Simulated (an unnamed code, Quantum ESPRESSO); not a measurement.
# Conductance against width: a Al chain with one bond drawn out, part 4 of 5

Aim: how the conductance falls as the barrier grows, for a Al chain with one bond drawn out.

Quantum ESPRESSO 7.5; plane-wave DFT, LDA, GBRV ultrasoft pseudopotentials; cross-check by the unnamed code with PAW datasets.

So far. Step 6 (The open system, 0.8 Å): T goes from 1.94 to 1.54, a factor of 1.3. Step 7 (The same in the unnamed code, 0.8 Å): the unnamed code finds T = 1.34 against pwcond's 1.54.

## Step 8: SCF with pw.x, 1.4 Å

Level of this step: plane-wave DFT, LDA, GBRV ultrasoft pseudopotentials (Quantum ESPRESSO 7.5).

Input file j2.scf.in:

```
&control
  prefix = 'j2.scf'
  outdir = './out'
  pseudo_dir = './pseudo'
  calculation = 'scf'
  tprnfor = .true.
/
&system
  ibrav = 0
  nat = 12
  ntyp = 1
  ecutwfc = 34
  ecutrho = 170
  occupations = 'smearing'
  smearing = 'mv'
  degauss = 0.01
/
&electrons
  conv_thr = 1e-07
  mixing_beta = 0.25
  electron_maxstep = 120
  mixing_mode = 'local-TF'
/
ATOMIC_SPECIES
  Al  26.9815  al_lda_v1.uspp.F.UPF
CELL_PARAMETERS angstrom
  7.50000000000000 0.00000000000000 0.00000000000000
  0.00000000000000 7.50000000000000 0.00000000000000
  0.00000000000000 0.00000000000000 30.20000000000000
ATOMIC_POSITIONS crystal
  Al  0.500000000000 0.500000000000 0.000000000000
  Al  0.500000000000 0.500000000000 0.079470198675
  Al  0.500000000000 0.500000000000 0.158940397351
  Al  0.500000000000 0.500000000000 0.238410596026
  Al  0.500000000000 0.500000000000 0.317880794702
  Al  0.500000000000 0.500000000000 0.397350993377
  Al  0.500000000000 0.500000000000 0.523178807947
  Al  0.500000000000 0.500000000000 0.602649006623
  Al  0.500000000000 0.500000000000 0.682119205298
  Al  0.500000000000 0.500000000000 0.761589403974
  Al  0.500000000000 0.500000000000 0.841059602649
  Al  0.500000000000 0.500000000000 0.920529801325
K_POINTS automatic
  1 1 3 0 0 0
```

On the command line:

```console
> OMP_NUM_THREADS=1 mpirun -n 4 pw.x -nk 1 -in j2.scf.in > j2.scf.out
```

Numbers of over 12 decimals in the logs are rounded to 6 here.

The log of the run:

```text
[banner, memory and clock lines left out]
Program PWSCF v.7.5 starts
[...]
Message from routine setup:
[...]
number of electrons       =        36.00
     number of Kohn-Sham states=           22
     kinetic-energy cutoff     =      34.0000  Ry
     charge density cutoff     =     170.0000  Ry
[...]
number of k points=     2  Marzari-Vanderbilt smearing, width (Ry)=  0.0100
[...]
Dense  grid:   429233 G-vectors     FFT dimensions: (  60,  60, 240)
[...]
negative rho (up, down):  1.574E-06 0.000E+00
     Starting wfcs are   48 randomized atomic wfcs
[...]
estimated scf accuracy    <       0.67184022 Ry
[...]
negative rho (up, down):  3.530E-05 0.000E+00
[...]
estimated scf accuracy    <       0.46385763 Ry
[...]
negative rho (up, down):  1.508E-03 0.000E+00
[...]
estimated scf accuracy    <       0.11319848 Ry
[...]
negative rho (up, down):  1.251E-03 0.000E+00
[...]
estimated scf accuracy    <       0.16557625 Ry
[...]
negative rho (up, down):  1.256E-03 0.000E+00
[...]
estimated scf accuracy    <       0.15812898 Ry
[...]
negative rho (up, down):  1.416E-03 0.000E+00
[...]
estimated scf accuracy    <       0.16441603 Ry
[...]
negative rho (up, down):  6.859E-03 0.000E+00
[...]
estimated scf accuracy    <       0.17988574 Ry
[...]
negative rho (up, down):  7.801E-03 0.000E+00
[...]
estimated scf accuracy    <       0.30434163 Ry
[...]
negative rho (up, down):  7.424E-03 0.000E+00
[...]
estimated scf accuracy    <       0.76038199 Ry
[...]
negative rho (up, down):  2.108E-03 0.000E+00
[...]
estimated scf accuracy    <       1.19633960 Ry
[...]
negative rho (up, down):  1.886E-04 0.000E+00
[...]
estimated scf accuracy    <       1.00497509 Ry
[...]
negative rho (up, down):  1.350E-04 0.000E+00
[...]
estimated scf accuracy    <       0.67876423 Ry
[...]
negative rho (up, down):  2.090E-05 0.000E+00
[...]
estimated scf accuracy    <       0.00000769 Ry
[...]
negative rho (up, down):  2.080E-05 0.000E+00
[...]
estimated scf accuracy    <       0.00000618 Ry
[...]
negative rho (up, down):  1.975E-05 0.000E+00
[...]
estimated scf accuracy    <       0.00000418 Ry
[...]
negative rho (up, down):  1.926E-05 0.000E+00
[...]
estimated scf accuracy    <       0.00000047 Ry
[...]
negative rho (up, down):  1.986E-05 0.000E+00
[...]
estimated scf accuracy    <       0.00000055 Ry
[...]
negative rho (up, down):  2.074E-05 0.000E+00
[...]
estimated scf accuracy    <       0.00000051 Ry
[...]
negative rho (up, down):  2.081E-05 0.000E+00
[...]
estimated scf accuracy    <       0.00000022 Ry
[...]
negative rho (up, down):  2.084E-05 0.000E+00
[...]
estimated scf accuracy    <       0.00000016 Ry
[...]
negative rho (up, down):  2.085E-05 0.000E+00
[...]
estimated scf accuracy    <       0.00000013 Ry
[...]
negative rho (up, down):  2.063E-05 0.000E+00
[...]
the Fermi energy is    -2.6945 ev
!    total energy              =     -77.68211164 Ry
     estimated scf accuracy    <       0.00000009 Ry
     smearing contrib. (-TS)   =       0.00048298 Ry
     internal energy E=F+TS    =     -77.68259462 Ry
[...]
one-electron contribution =     -40.91936130 Ry
     hartree contribution      =      24.80029655 Ry
     xc contribution           =     -47.91343476 Ry
     ewald contribution        =     -13.65009511 Ry
     convergence has been achieved in  56 iterations
     negative rho (up, down):  2.063E-05 0.000E+00
[...]
Total force =     0.098050     Total SCF correction =     0.000221
[...]
```

Numbers from this step:

```
free energy  : -1056.9190 eV
Fermi energy : -2.695 eV
```

## Step 9: The open system, 1.4 Å

Input file j2.cond.in:

```
&inputcond
  outdir = './out'
  prefixt = 'j2.scf'
  tran_file = 'j2.cond.dat'
  bdl = 0.6400000000
  bds = 4.0266666667
  ikind = 1
  ewind = 4.0
  epsproj = 1e-05
  nz1 = 7
  energy0 = 2.0
  denergy = -0.1
/
1
  0.00000000 0.00000000 1.00000000
41
```

On the command line:

```console
> OMP_NUM_THREADS=1 mpirun -n 4 pwcond.x -in j2.cond.in > j2.cond.out
```

The log of the run:

```text
[banner, memory and clock lines left out]
Program PWCOND v.7.5 starts
[citation notice left out]

[...]
./out/j2.scf.save/

[...]
negative rho (up, down):  2.063E-05 0.000E+00
     Reading collected, re-writing distributed wavefunctions

===== INPUT FILE containing all the regions =====

     GEOMETRY:

     lattice parameter (alat)  =      14.1729  a.u.
     the volume                =   11463.7332 (a.u.)^3
     the cross section         =     200.8724 (a.u.)^2
     l of the unit cell        =       4.0267 (alat)
[...]
T_tot    -0.30000      0.34750E-01
   T_tot    -0.40000      0.00000E+00
   T_tot    -0.50000      0.00000E+00
   T_tot    -0.60000      0.00000E+00
   T_tot    -0.70000      0.00000E+00
   T_tot    -0.80000      0.00000E+00
   T_tot    -0.90000      0.00000E+00
   T_tot    -1.00000      0.00000E+00
   T_tot    -1.10000      0.00000E+00
   T_tot    -1.20000      0.00000E+00
   T_tot    -1.30000      0.17511E+00
   T_tot    -1.40000      0.35861E+00
   T_tot    -1.50000      0.44245E+00
   T_tot    -1.60000      0.48144E+00
   T_tot    -1.70000      0.49671E+00
   T_tot    -1.80000      0.49820E+00
   T_tot    -1.90000      0.49124E+00
   T_tot    -2.00000      0.47897E+00

[...]
```

Read from the output:

* transmission at the Fermi level, one spin: 0.4545
* conductance: 0.4545 G₀

Per spin. Table of transmission by energy, zero at the Fermi level:

```tsv
energy (eV)	transmission
-2.000	0.239
-1.500	0.221
-1.000	0
-0.500	0
0.000	0.455
0.500	0.235
1.000	0.388
1.500	0.615
2.000	0.845
```

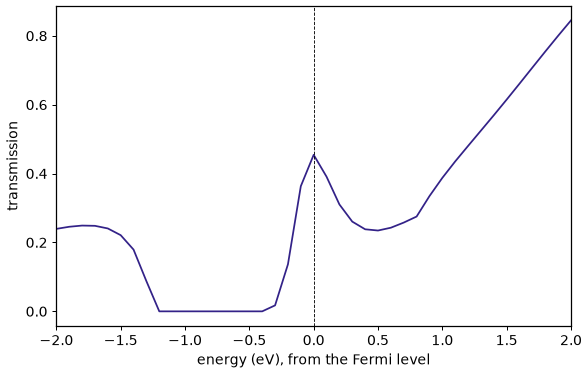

Transmission, plotted against energy.

T goes from 1.54 to 0.455, a factor of 3.4.

## Step 10: The same in the unnamed code, 1.4 Å

Level of this step: plane-wave DFT, LDA, unnamed-code PAW (unnamed code).

Input file input.yaml:

```yaml
crystal:
  lattice:
    - [7.5, 0.0, 0.0]
    - [0.0, 7.5, 0.0]
    - [0.0, 0.0, 30.2]
  atoms:
    - { symbol: Al, position: [0.5, 0.5, 0.0] }
    - { symbol: Al, position: [0.5, 0.5, 0.0794701987] }
    - { symbol: Al, position: [0.5, 0.5, 0.1589403974] }
    - { symbol: Al, position: [0.5, 0.5, 0.238410596] }
    - { symbol: Al, position: [0.5, 0.5, 0.3178807947] }
    - { symbol: Al, position: [0.5, 0.5, 0.3973509934] }
    - { symbol: Al, position: [0.5, 0.5, 0.5231788079] }
    - { symbol: Al, position: [0.5, 0.5, 0.6026490066] }
    - { symbol: Al, position: [0.5, 0.5, 0.6821192053] }
    - { symbol: Al, position: [0.5, 0.5, 0.761589404] }
    - { symbol: Al, position: [0.5, 0.5, 0.8410596026] }
    - { symbol: Al, position: [0.5, 0.5, 0.9205298013] }
kpoints:
  mp_grid: { grid: [1, 1, 4] }
hamiltonian:
  xc: lda
scf:
  occupations: { method: fermi_dirac, width: 0.1 }
  convergence: { dr2_threshold: 1.0e-08 }
output:
  transmission:
    leads: [[0, 1]]
    e_range: [-2.0, 2.0]
    de: 0.05
    kmesh: [1, 1]
    reduced_basis: true
  write_potential: true
  write_density: true
  volumetric_format: npy
  elf: true
```

On the command line:

```console
> dft run input.yaml --threads 4 --pin off --max-ram 8192MiB --backend cpu --events-out ev --progress --plain --runs-dir out
```

The log of the run:

```text
[...]
Crystal: 12 atoms, lattice volume = 1698.750 Å³
Basis set: ecut = 420 eV, 33237 PW (Γ)
Bands: 30, of which v1, the nominal top of the filled ones, is band 18 counted from 1 (17 counted from 0)
Symmetry: 16 space group operations
[...]
k-points: 3 of 4
[...]
k-point 2: bands = [... 14 lower, -2.8863, -2.8863, -2.6838, -2.6838, -2.6107, -2.5183, -2.5183, -2.1132, ... 8 higher]
--- Transmission ---
  basis      : 497 plane waves across, 38 finite elements along
  points     : 1, standing for a mesh of 1 x 1
[...]
channels       : 2.000000e0 a spin
[...]
junction   : crystal 0 to crystal 0, -0.50 to 27.30 Å
    transmission   : 3.347001e-1 a spin
[...]
[key lines of the parts left out:]
SCF converged after 11 iterations
Free energy (F): -6127.021134 eV
Fermi energy:    -2.645134 eV
```

Wall time 33 s (4 threads); peak memory 1.4 GiB; 1.9 min of CPU time.

Read from the output:

- free energy: -6127.0211 eV
- energy at zero smearing: -6126.6409 eV
- smearing term TS: 0.7604 eV
- Fermi energy: -2.645 eV
- transmission at the Fermi level, one spin: 0.3347
- step of the lead's Hamiltonian over a period: 9.1 meV

Per spin. The transmission by energy, zero at the Fermi level:

```tsv
energy (eV)	transmission
-2.0000	0.220
-1.7500	0.227
-1.5000	0.203
-1.2500	0.0142
-1.0000	0
-0.7500	0
-0.5000	0
-0.2500	0.0765
0.0000	0.335
0.0500	0.341
0.2500	0.291
0.5000	0.257
0.7500	0.270
1.0000	0.395
1.2500	0.520
1.5000	0.632
1.7500	0.740
2.0000	0.845
```

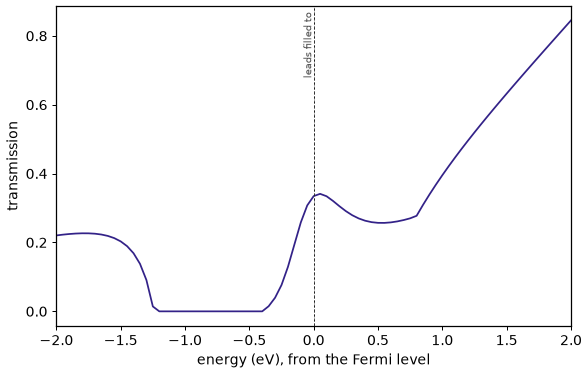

Transmission against energy.

The unnamed code finds T = 0.335 against pwcond's 0.455.

## Step 11: Self-consistent run, 2.2 Å

Level of this step: plane-wave DFT, LDA, GBRV ultrasoft pseudopotentials (Quantum ESPRESSO 7.5).

Input file j3.scf.in:

```
&control
  prefix = 'j3.scf'
  outdir = './out'
  pseudo_dir = './pseudo'
  calculation = 'scf'
  tprnfor = .true.
/
&system
  ibrav = 0
  nat = 12
  ntyp = 1
  ecutwfc = 34
  ecutrho = 170
  occupations = 'smearing'
  smearing = 'mv'
  degauss = 0.01
/
&electrons
  conv_thr = 1e-07
  mixing_beta = 0.25
  electron_maxstep = 120
  mixing_mode = 'local-TF'
/
ATOMIC_SPECIES
  Al  26.9815  al_lda_v1.uspp.F.UPF
CELL_PARAMETERS angstrom
  7.50000000000000 0.00000000000000 0.00000000000000
  0.00000000000000 7.50000000000000 0.00000000000000
  0.00000000000000 0.00000000000000 31.00000000000000
ATOMIC_POSITIONS crystal
  Al  0.500000000000 0.500000000000 0.000000000000
  Al  0.500000000000 0.500000000000 0.077419354839
  Al  0.500000000000 0.500000000000 0.154838709677
  Al  0.500000000000 0.500000000000 0.232258064516
  Al  0.500000000000 0.500000000000 0.309677419355
  Al  0.500000000000 0.500000000000 0.387096774194
  Al  0.500000000000 0.500000000000 0.535483870968
  Al  0.500000000000 0.500000000000 0.612903225806
  Al  0.500000000000 0.500000000000 0.690322580645
  Al  0.500000000000 0.500000000000 0.767741935484
  Al  0.500000000000 0.500000000000 0.845161290323
  Al  0.500000000000 0.500000000000 0.922580645161
K_POINTS automatic
  1 1 3 0 0 0
```

On the command line:

```console
> OMP_NUM_THREADS=1 mpirun -n 4 pw.x -nk 1 -in j3.scf.in > j3.scf.out
```

The log of the run:

```text
[banner, memory and clock lines left out]
Program PWSCF v.7.5 starts
[...]
Message from routine setup:
[...]
number of electrons       =        36.00
     number of Kohn-Sham states=           22
     kinetic-energy cutoff     =      34.0000  Ry
     charge density cutoff     =     170.0000  Ry
[...]
number of k points=     2  Marzari-Vanderbilt smearing, width (Ry)=  0.0100
[...]
Dense  grid:   440487 G-vectors     FFT dimensions: (  60,  60, 243)
[...]
negative rho (up, down):  1.920E-06 0.000E+00
     Starting wfcs are   48 randomized atomic wfcs
[...]
negative rho (up, down):  1.055E-08 0.000E+00
[...]
estimated scf accuracy    <       0.43401947 Ry
[...]
negative rho (up, down):  7.226E-04 0.000E+00
[...]
estimated scf accuracy    <       0.36669778 Ry
[...]
negative rho (up, down):  3.068E-04 0.000E+00
[...]
estimated scf accuracy    <       0.08651689 Ry
[...]
negative rho (up, down):  1.533E-04 0.000E+00
[...]
estimated scf accuracy    <       0.04978226 Ry
[...]
negative rho (up, down):  8.634E-05 0.000E+00
[...]
estimated scf accuracy    <       0.02321931 Ry
[...]
negative rho (up, down):  3.555E-05 0.000E+00
[...]
estimated scf accuracy    <       0.01783846 Ry
[...]
negative rho (up, down):  3.491E-05 0.000E+00
[...]
estimated scf accuracy    <       0.01955192 Ry
[...]
negative rho (up, down):  5.949E-05 0.000E+00
[...]
estimated scf accuracy    <       0.01999955 Ry
[...]
negative rho (up, down):  5.413E-05 0.000E+00
[...]
estimated scf accuracy    <       0.20161068 Ry
[...]
negative rho (up, down):  7.020E-05 0.000E+00
[...]
estimated scf accuracy    <       0.15407685 Ry
[...]
negative rho (up, down):  1.756E-05 0.000E+00
[...]
estimated scf accuracy    <       0.12769731 Ry
[...]
negative rho (up, down):  1.586E-05 0.000E+00
[...]
estimated scf accuracy    <       0.01218788 Ry
[...]
negative rho (up, down):  1.443E-05 0.000E+00
[...]
estimated scf accuracy    <       0.00492698 Ry
[...]
negative rho (up, down):  1.531E-05 0.000E+00
[...]
estimated scf accuracy    <       0.00635369 Ry
[...]
negative rho (up, down):  2.889E-05 0.000E+00
[...]
estimated scf accuracy    <       0.00206156 Ry
[...]
negative rho (up, down):  6.143E-05 0.000E+00
[...]
estimated scf accuracy    <       0.00008667 Ry
[...]
negative rho (up, down):  7.581E-05 0.000E+00
[...]
estimated scf accuracy    <       0.00020308 Ry
[...]
negative rho (up, down):  5.944E-05 0.000E+00
[...]
estimated scf accuracy    <       0.00009743 Ry
[...]
negative rho (up, down):  5.012E-05 0.000E+00
[...]
estimated scf accuracy    <       0.00002117 Ry
[...]
negative rho (up, down):  5.177E-05 0.000E+00
[...]
estimated scf accuracy    <       0.00001090 Ry
[...]
negative rho (up, down):  6.989E-05 0.000E+00
[...]
estimated scf accuracy    <       0.00001765 Ry
[...]
negative rho (up, down):  7.073E-05 0.000E+00
[...]
estimated scf accuracy    <       0.00002347 Ry
[...]
negative rho (up, down):  6.701E-05 0.000E+00
[...]
estimated scf accuracy    <       0.00000089 Ry
[...]
negative rho (up, down):  6.375E-05 0.000E+00
[...]
estimated scf accuracy    <       0.00000023 Ry
[...]
negative rho (up, down):  6.179E-05 0.000E+00
[...]
estimated scf accuracy    <       0.00000045 Ry
[...]
negative rho (up, down):  6.098E-05 0.000E+00
[...]
estimated scf accuracy    <       0.00000020 Ry
[...]
negative rho (up, down):  5.907E-05 0.000E+00
[...]
estimated scf accuracy    <       0.00000019 Ry
[...]
negative rho (up, down):  5.978E-05 0.000E+00
[...]
estimated scf accuracy    <       0.00000056 Ry
[...]
negative rho (up, down):  6.065E-05 0.000E+00
[...]
estimated scf accuracy    <       0.00000180 Ry
[...]
negative rho (up, down):  6.055E-05 0.000E+00
[...]
estimated scf accuracy    <       0.00000097 Ry
[...]
negative rho (up, down):  5.913E-05 0.000E+00
[...]
estimated scf accuracy    <       0.00000024 Ry
[...]
negative rho (up, down):  5.978E-05 0.000E+00
[...]
the Fermi energy is    -2.7541 ev
!    total energy              =     -77.67119150 Ry
     estimated scf accuracy    <       0.00000005 Ry
     smearing contrib. (-TS)   =       0.00315392 Ry
     internal energy E=F+TS    =     -77.67434542 Ry
[...]
one-electron contribution =     -43.00047522 Ry
     hartree contribution      =      25.89469201 Ry
     xc contribution           =     -47.97480381 Ry
     ewald contribution        =     -12.59375840 Ry
     convergence has been achieved in  32 iterations
     negative rho (up, down):  5.978E-05 0.000E+00
[...]
Total force =     0.125373     Total SCF correction =     0.000155
[...]
```

This step gave:

```
free energy  : -1056.7704 eV
Fermi energy : -2.754 eV
```

(Continued in part 5 of 5.)

[Logs are printed without paths, hosts, clocks, repeated set-up lines and the standing remarks that a program may print on its own settings, such as how far it seeks lower states.]

[Hosts, paths, dates, database ids (printed as entryN), source tags and the programs' standing remarks are cut or masked in the printed files.]

[Maps of the electrostatic potential energy from the unnamed code leave out the sawtooth potential of an applied field or a dipole correction, so their vacuum need not be flat; planar profiles and work functions include it.]
